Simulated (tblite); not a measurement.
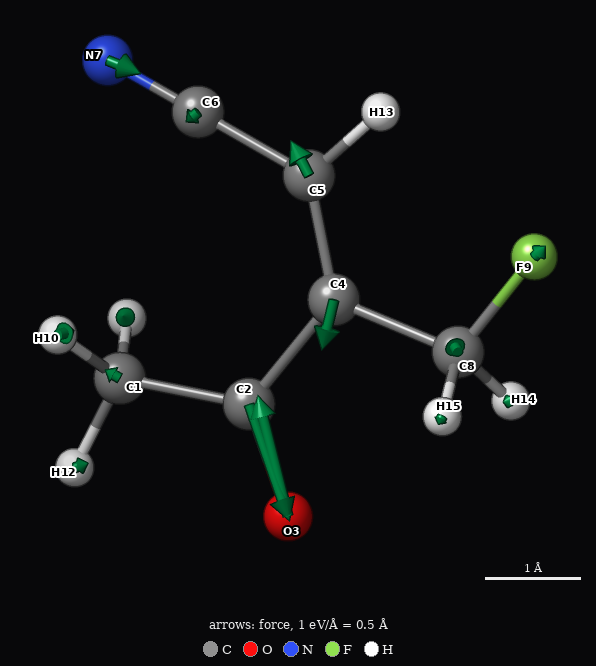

Starting geometry of C6H6FNO with the computed forces as green arrows. The picture is a ball-and-stick view, seen at a tilt.

Computed with tblite, GFN2-xTB geometry optimisation, gas phase. 

Q: Is this structure relaxed? If not, where do the atoms go?

A: It isn't relaxed: the largest force vector, on O atoms, is 2.65 eV/Å. The final displacements have little in common with the starting forces (cosine between the two patterns 0.27). The largest move after the best rigid fit is that of an H atom, 0.11 Å. Largest moves by element: H 0.11 Å, C 0.09 Å, F 0.03 Å, N 0.03 Å, O 0.01 Å. Among the contacts that change: C–O 1.253 → 1.211 Å, C–C 1.420 → 1.403 Å, C–C 1.513 → 1.502 Å, C–H 1.098 → 1.088 Å. Among the angles between lasting bonds that change: C–C–C 122.4° → 118.2°, C–C–N 179.6° → 175.6°, C–C–O 119.2° → 122.6°. After 30 geometry steps the energy has fallen by 12.5 kJ/mol.

The GFN2-xTB geometry optimisation behind this (15 atoms in its input) needed 0.15 s on one thread of Arm Neoverse V2, with a peak memory of 0.18 GiB. The host was shared with other jobs, which can slow a run.
